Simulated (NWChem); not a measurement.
**BH3O− (SMILES [BH2-]O): UB97-3/def2-SVP (SMD hexane)**

Aim: the energy change on altering one bond length of BH3O− at UB97-3/def2-SVP (SMD hexane), from 2 runs. 

The calculation is run with NWChem 7.3.0.

1 further run of the same task is left out (set aside as unsound or not needed).

### 1 Starting point

The species is BH3O− (5 atoms), meant as a doublet with charge -1. As SMILES, `[BH2-]O`. The coordinates come from a GFN2-xTB relaxation.

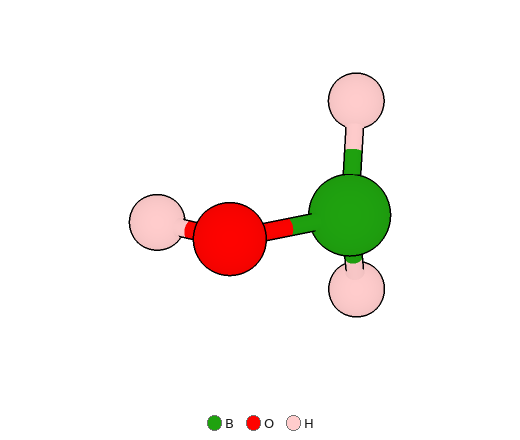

The structure, seen from a chosen angle (boron green, oxygen red, hydrogen pink).

### 2 Energy and gradient at UB97-3/def2-SVP (SMD hexane)

File bh3o.nw:

```
start bh3o
memory total 2200 mb
charge -1

geometry units angstrom noautosym nocenter noautoz
 B    -0.558550   -0.234200    0.180320
 O     0.255120    1.054670    0.280220
 H     0.033680   -1.207330    0.735040
 H    -0.823360   -0.530130   -1.022660
 H     1.093110    0.916990   -0.172930
end

basis spherical bse
 * library def2-SVP
end

cosmo
 do_cosmo_smd true
 solvent hexane
end

dft
 xc becke97-3
 mult 2
 grid medium
 iterations 150
 mulliken
 print low
end

task dft gradient
```

Run with:

```console
$ nwchem bh3o.nw > bh3o.out
```

What it wrote:

```text
[...]
 d= 0,ls=0.0,diis     1   -101.6021280446 -1.30D+02  2.74D-02  2.63D-01     0.2
[...]
 d= 0,ls=0.0,diis     6   -101.7817341595 -8.38D-07  4.78D-06  5.75D-09     2.6
[...]
         Total DFT energy =     -101.781734159488
      One electron energy =     -199.977623428945
           Coulomb energy =       82.414094225349
    Exchange-Corr. energy =      -13.933248671208
 Nuclear repulsion energy =       28.051315153015
             COSMO energy =        1.663728562302
[...]
      Total Density - Mulliken Population Analysis
     ---------------------------------------------
    Atom       Charge   Shell Charges
 -----------   ------   -------------------------------------------------------
    1 B    5     5.31   1.99  0.72  0.34  1.47  0.72  0.08
    2 O    8     8.39   1.99  1.07  0.66  2.86  1.81  0.01
    3 H    1     1.21   0.73  0.47  0.01
    4 H    1     1.21   0.73  0.47  0.01
    5 H    1     0.87   0.71  0.09  0.07
[...]
      <S2> =      0.7518 (Exact =     0.7500)
                         DFT ENERGY GRADIENTS
    atom               coordinates                        gradient
                 x          y          z           x          y          z
   1 B      -1.055506  -0.442574   0.340755   -0.034622  -0.017033   0.010514
   2 O       0.482107   1.993037   0.529539    0.017770   0.015576  -0.002838
   3 H       0.063646  -2.281523   1.389024    0.007995  -0.000907  -0.002166
   4 H      -1.555925  -1.001800  -1.932547    0.006549   0.000279  -0.005135
   5 H       2.065678   1.732860  -0.326790    0.002307   0.002084  -0.000375
 Task  times  cpu:        3.0s     wall:        3.0s
 Total times  cpu:        3.0s     wall:        3.0s
```

It took 3.6 s on 1 thread of AMD EPYC 9R45 (Zen 5), shared host; peak memory 0.11 GiB.

### 3 The distorted shape

File test.nw:

```
start test
title "BH3O B97-3"
memory 2200 mb
charge -1

geometry units angstrom noautosym nocenter
  zmatrix
    B
    O 1 r2
    H 1 r3 2 a3
    H 1 r4 3 a4 2 d4
    H 2 r5 1 a5 3 d5
  variables
    r2 1.52749
    r3 1.140351
    a3 111.74232
    r4 1.266831
    a4 109.51357
    d4 124.3733
    r5 0.962563
    a5 108.19583
    d5 61.10868
  end
end

basis spherical bse
  * library def2-SVP
end

cosmo
  do_cosmo_smd true
  solvent hexane
end

dft
  xc becke97-3
  mult 2
  grid medium
  iterations 150
  mulliken
  noprint "final vectors analysis"
end

task dft gradient
```

Run with:

```console
$ nwchem test.nw > test.out
```

What it wrote:

```text
[...]
          Wavefunction type:  spin polarized.
          No. of atoms     :     5
          No. of electrons :    17
[...]
          Charge           :    -1
          Spin multiplicity:     2
[...]
          AO basis - number of functions:    43
[...]
              XC Information
              --------------
                   Becke 97-3 Method XC Functional
                     Hartree-Fock (Exact) Exchange  0.269
                 Becke 1997-3  Exchange Functional  1.000
                Becke 1997-3 Correlation Potential  1.000
[...]
 d= 0,ls=0.0,diis     1   -101.6016862387 -1.30D+02  2.61D-02  2.58D-01     0.2
[...]
 d= 0,ls=0.0,diis     6   -101.7765031665 -8.22D-07  4.92D-06  6.04D-09     2.6
[...]
         Total DFT energy =     -101.776503166471
      One electron energy =     -200.679164274498
           Coulomb energy =       82.819033104851
    Exchange-Corr. energy =      -13.969106478937
 Nuclear repulsion energy =       28.384239583522
             COSMO energy =        1.668494898590
[...]
      Total Density - Mulliken Population Analysis
     ---------------------------------------------
    Atom       Charge   Shell Charges
 -----------   ------   -------------------------------------------------------
    1 B    5     5.34   1.99  0.70  0.35  1.51  0.72  0.08
    2 O    8     8.39   1.99  1.07  0.66  2.86  1.82  0.01
    3 H    1     1.17   0.78  0.37  0.02
    4 H    1     1.22   0.73  0.48  0.01
    5 H    1     0.88   0.71  0.09  0.07
[...]
      <S2> =      0.7517 (Exact =     0.7500)
[...]
  wavefunction    = open shell
                         DFT ENERGY GRADIENTS
    atom               coordinates                        gradient
                 x          y          z           x          y          z
   1 B       0.000000   0.000000   0.000000    0.036513  -0.022327  -0.049422
   2 O       0.000000   0.000000   2.886538    0.004696   0.006837   0.017692
   3 H       2.001646   0.000000  -0.798265   -0.045906   0.007906   0.025520
   4 H      -1.214684   1.862429  -0.887108    0.004241   0.006626   0.003165
   5 H       0.834893   1.512948   3.454543    0.000457   0.000958   0.003045
[...]
```

Run time: 3.6 s. Hardware: 1 thread of AMD EPYC 9R45 (Zen 5), shared host; peak memory 0.11 GiB.

### 4 What came out

At UB97-3/def2-SVP (SMD hexane):

| quantity | value |
| --- | --- |
| first shape: total energy | -101.78173 Eh |
| first shape: solvent term in the energy | -137.4 kJ/mol |
| first shape: ⟨S²⟩ | 0.752 |
| first shape: largest force on an atom | 2.056 eV/Å |
| distorted shape: total energy | -101.77650 Eh |
| distorted shape: HOMO energy (highest over α and β) | -0.42 eV |
| distorted shape: LUMO energy (lowest over α and β) | 3.16 eV |
| distorted shape: solvent term in the energy | -137.9 kJ/mol |
| distorted shape: ⟨S²⟩ | 0.752 |
| distorted shape: largest force on an atom | 3.362 eV/Å |
| energy change with the B1–H3 bond shortened from 1.267 to 1.140 Å | 0.142 eV |

What this shows: With the B1–H3 bond shortened from 1.267 to 1.140 Å the energy rises by 0.14 eV (13.7 kJ/mol). The first shape isn't relaxed at this level, so the change isn't measured from a minimum. The largest force (first shape) is 2.06 eV/Å: the shape isn't a stationary point for this species at this level.
